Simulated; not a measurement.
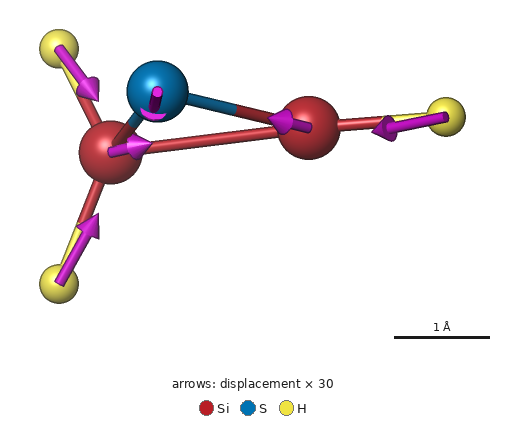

This is a relaxation of Si$_{2}$H$_{3}$S (charge +1). The starting structure is drawn; purple arrows show the displacements, magnified 30 times. The two geometries are superimposed by the best rigid fit.

The picture is a ball-and-stick view, seen at a tilt.

Theory: RKS PBE0-D4/def2-TZVP. Set-up: force threshold 0.005 eV/Å; at most 200 steps.

Q: What happened in the run?

A: After 3 geometry steps the energy has fallen by 3.59 kJ/mol. The largest force component goes from 0.87 to 0.0045 eV/Å. An H atom moves most after the best rigid fit: 0.032 Å. By element the largest moves are H 0.032 Å, S 0.028 Å, Si 0.019 Å. Near-neighbour distances that change, for instance: S–Si 2.266 → 2.223 Å, S–Si 2.068 → 2.032 Å, Si–Si 2.267 → 2.240 Å, H–Si 1.499 → 1.479 Å.

The PBE0-D4/def2-TZVP run behind this (6 atoms in its input) took 9 s of wall time on 2 threads of Arm Neoverse V2. The host was shared, and the program was a development build.
